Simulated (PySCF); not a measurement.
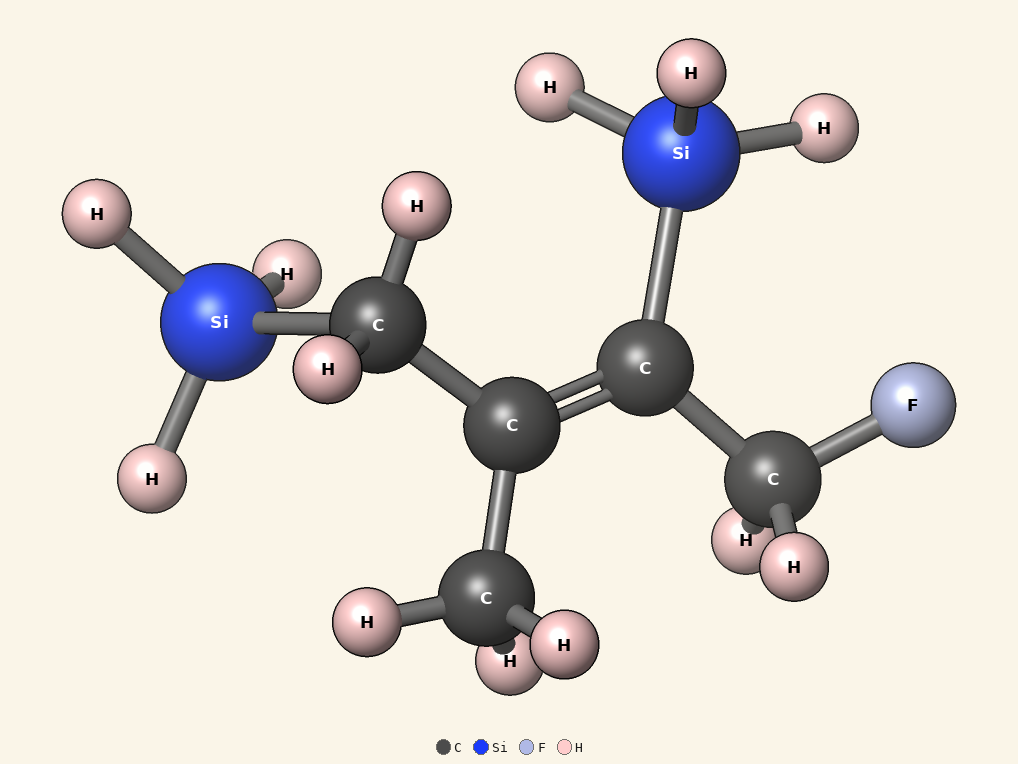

Computed geometry: GFN2-xTB optimisation. No frequency run is at hand to confirm it as a minimum. Level of theory: PBE0/pcSseg-1, gas phase (PySCF 2.14.0).

Predict the main results.

The species is C₅H₁₃FSi₂ (`C/C(C[SiH3])=C(/[SiH3])CF`).
- dipole moment: 2.54 D
- HOMO energy (Kohn–Sham orbital): −6.87 eV
- LUMO energy (Kohn–Sham orbital): −0.36 eV
- HOMO–LUMO gap: 6.51 eV

The geometry is semi-empirical. Around Si such bond lengths and angles can be off by a tenth of an ångström or more and by several degrees, and values that hang on the shape move with them.

Timing: the PBE0/pcSseg-1 NMR shielding run behind this (21 atoms in its input) took 96 s (wall time) on one thread of Arm Neoverse N1, with a peak memory of 0.92 GiB. The host was shared with other jobs.
